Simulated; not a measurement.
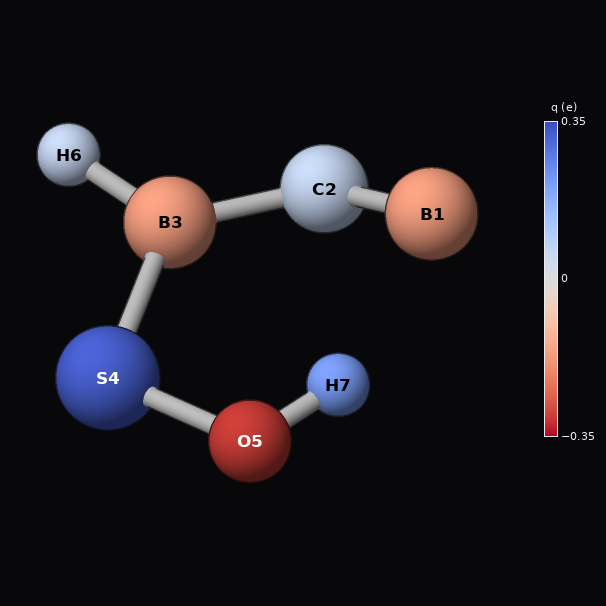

Atoms are coloured by their Mulliken charges. The geometry was computed by an optimisation with PBE-D4/def2-SVP. No frequency run is at hand to confirm it as a minimum. Properties computed with RKS PBE-D4/def2-SVP.

Q: Which atom carries the highest charge (most positive or least negative)?

A: S4 (0.32 e).

Q: And the lowest?

A: O5 (−0.30 e).

List the Mulliken charges.

```csv
atom,value (e)
B1,−0.16
C2,0.05
B3,−0.17
S4,0.32
O5,−0.30
H6,0.06
H7,0.21
```

Mulliken values depend strongly on the basis set and can even reverse the polarity of a bond.

Timing: the run behind this (7 atoms in its input) needed 28 s of wall time on 2 threads of Intel Xeon Platinum 8259CL. The host was shared, and the program was a development build.
